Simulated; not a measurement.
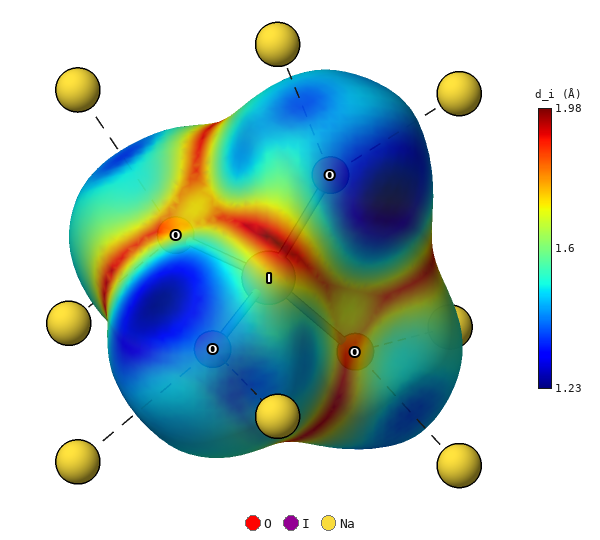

Hirshfeld surface computed for one IO₄ unit (covalently bonded non-metal atoms) in NaIO₄ (I4_1/a, No. 88), coloured by d_i. Dashed lines lead to the closest neighbours outside.

The surface is where the fragment's share of the procrystal density (the sum of the densities of spherically averaged neutral Hartree-Fock atoms) equals one half. d_i and d_e are the distances from the surface to the nearest nucleus inside and outside. From Rb on the atoms have core potentials, so only their outer electrons count.

Source of the atomic positions: the end point of a relaxation with DFT, PBEsol, plane waves, PAW.

```
Na I O
1.0
     5.33981    0.00000    0.00000
     0.00000    5.33981    0.00000
     0.00000    0.00000   11.77608
Na I O
4 4 16
Direct
  0.50000 0.00000 0.25000
  0.50000 0.50000 0.00000
  0.00000 0.50000 0.75000
  0.00000 0.00000 0.50000
  0.00000 0.50000 0.25000
  0.00000 0.00000 0.00000
  0.50000 0.00000 0.75000
  0.50000 0.50000 0.50000
  0.15437 0.26446 0.33258
  0.76446 0.84563 0.08258
  0.23554 0.15437 0.08258
  0.84563 0.73554 0.33258
  0.65437 0.26446 0.41742
  0.76446 0.34563 0.16742
  0.23554 0.65437 0.16742
  0.34563 0.73554 0.41742
  0.65437 0.76446 0.83258
  0.26446 0.34563 0.58258
  0.73554 0.65437 0.58258
  0.34563 0.23554 0.83258
  0.15437 0.76446 0.91742
  0.26446 0.84563 0.66742
  0.73554 0.15437 0.66742
  0.84563 0.23554 0.91742
```

What is the shortest distance from the fragment to an atom outside it?

O–Na, 2.52 Å.

How is the surface shared among contacts (nearest atom inside ··· nearest atom outside)?

O···O 57 %, O···Na 38 %, I···O 2.8 %, O···I 2.5 %. The surface faces 20 neighbours with more than 2 % of its area each: 12 O + 8 Na.

Give the size and shape of the surface.

It encloses about 63 Å³, has an area of about 86 Å² and a globularity of 0.89 (1 for a sphere).

The PBEsol relaxation behind this (12 atoms in its input) took 85 s (wall time) on one NVIDIA H100 GPU, with 2 threads of AMD EPYC 7R13 (Zen 3). The host was shared with other jobs. The program was a development build.
